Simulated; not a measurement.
**FH₃OSi···SiH₄: density, localisation and related maps**

```xyz
11

Si    0.2007   -0.2825   -0.4349
Si    0.0981   -0.1899    2.9928
H    -1.2998   -0.1141    2.4754
H     0.0966   -0.8627    4.3280
H     0.6457    1.1938    3.1292
H     0.4304    0.1309   -1.8443
H     0.1295    0.9002    0.4572
O    -1.1785   -1.1712   -0.2912
H    -1.1059   -2.1184   -0.1313
F     1.4510   -1.1991   -0.0031
H     0.9315   -0.9564    2.0503
```

Not at a stationary point (largest force 0.7 eV/Å).

All numbers below come from an electronic-structure code, RKS PBE0-D4/def2-SVP.

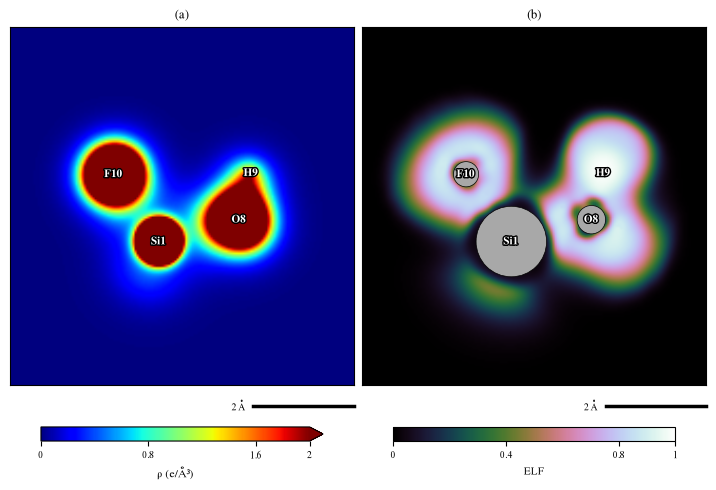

Figure 1. (a) total electron density; (b) electron localisation function on the plane of atoms O8, Si1 and F10. Grey discs cover the atomic cores in the ELF map.

**Describe what can be read from this map.**

- The plane passes through Si, O, H and F nuclei.
- Si–F (1.61 Å): ρ at the midpoint is about 1 e/Å³; the ELF peaks at about 0.85 in the valence shell of F, 0.6 Å from its nucleus, and is about 0.50 at the midpoint.
- Si–O (1.65 Å): ρ at the midpoint is about 1.1 e/Å³; the ELF peaks at about 0.90 between the atoms (a shared but strongly polarised pair).
- O–H (0.96 Å): ρ is about 3.7 e/Å³ halfway; the ELF climbs to about 1 towards the hydrogen, as it does in any bond to H: an ordinary covalent bond to hydrogen.
- The ELF also peaks beside O8 and F10, away from the bonds: lone-pair regions.

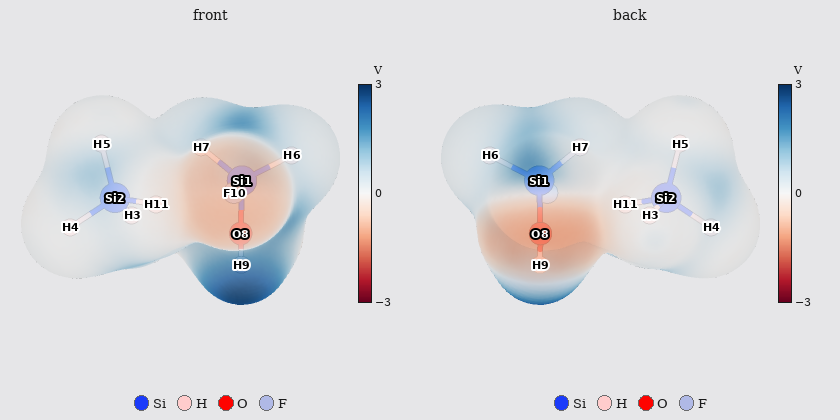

Figure 2. The electrostatic potential painted on the density surface at 0.002 e/bohr³, seen from the front and from behind; the colour scale runs from red (negative) to blue (positive).

**Describe the electrostatic potential map.**

The most negative region (about −1.2 V) lies over O8, the most positive (about +2.8 V) over H9. O8 is a likely acceptor of a hydrogen bond.

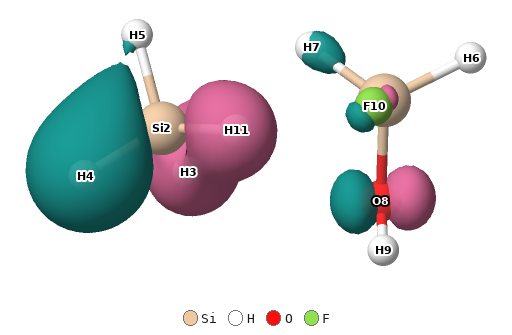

Figure 3. The HOMO−1 at ±0.15 Å⁻³ᐟ² (teal and pink are the two phases), seen across its widest extent.

**What is the character of this orbital?**

It lies mainly on Si2 (about 40 %), H4 (about 25 %), H3 (about 10 %), H11 (about 10 %) and O8 (about 5 %). Its energy is −9.52 eV.

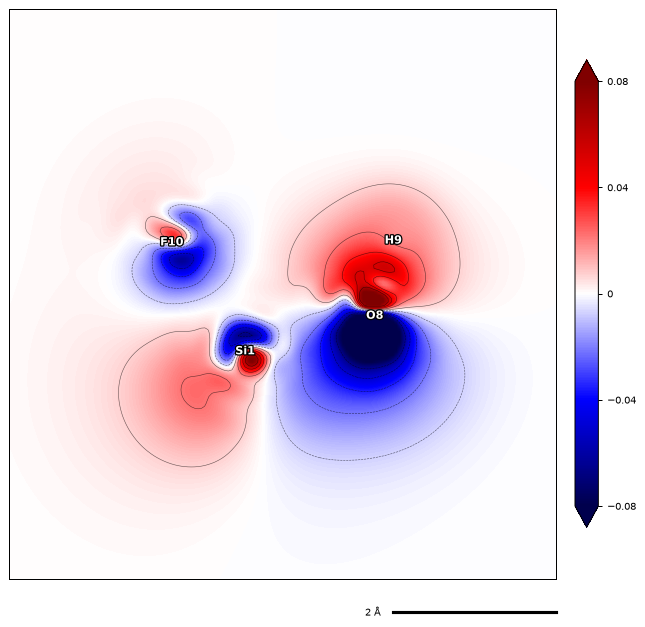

Figure 4. The HOMO on the plane of atoms O8, Si1 and F10 (values in Å⁻³ᐟ²; the overall sign is arbitrary).

**Describe this orbital and give its energy.**

Its weight (Hirshfeld) is mainly on O8 (about 35 %), Si1 (about 20 %), H6 (about 15 %) and H7 (about 15 %). Its energy is −8.84 eV.

Time and hardware: the PBE0-D4/def2-SVP relaxation behind this (11 atoms in its input) took 38 s of wall time on 2 threads of Arm Neoverse V2, with a peak memory of 0.21 GiB. Launch command: `dft run input.yaml --threads 2 --pin off --max-ram 3072MiB --backend cpu --events-out ev --progress --plain --runs-dir out`. The host was shared with other jobs. The program was a development build.
